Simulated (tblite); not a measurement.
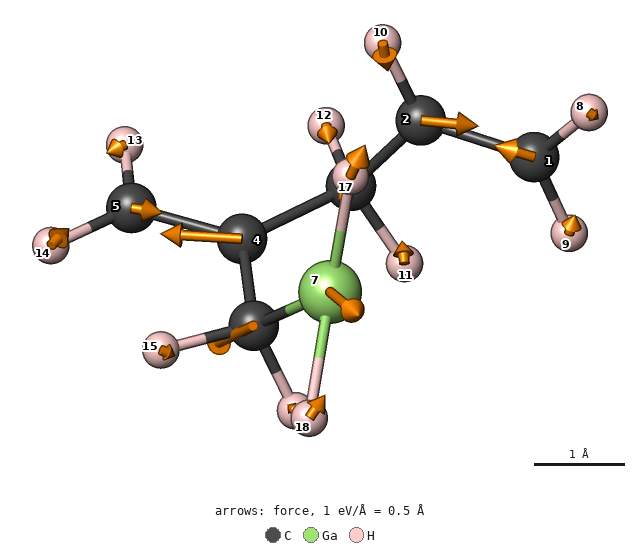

Starting geometry of C6H11Ga with the computed forces as orange arrows. The picture is a ball-and-stick view, seen from a free direction.

Level of theory: GFN2-xTB geometry optimisation, gas phase (tblite 0.8.0). 

What follows when this structure is relaxed?

Answer. It isn't relaxed: the largest force vector, on a C atom, is 2.83 eV/Å. The final displacements have little in common with the starting forces (cosine between the two patterns 0.14). The atom that moves furthest after the best rigid fit is an H atom (1.76 Å). By element the largest moves are H 1.76 Å, C 0.61 Å, Ga 0.42 Å. Among the contacts that change: C–Ga 3.474 → 2.493 Å, C–Ga 3.209 → 2.686 Å, C–Ga 1.863 → 2.040 Å, Ga–H 1.659 → 1.568 Å. Bond angles that change, for instance: C–Ga–H 102.2° → 123.5°, C–C–Ga 124.7° → 105.1°, C–Ga–H 131.6° → 120.3°. Among other motions, groups turn about C–Ga by about 30°. After 120 geometry steps the energy has fallen by 21.5 kcal/mol.

Time and hardware: the GFN2-xTB geometry optimisation behind this (18 atoms in its input) took 4.1 s (wall time) on one thread of Intel Xeon at 2.5 GHz, with a peak memory of 0.18 GiB. The host was shared, so the time is rough.
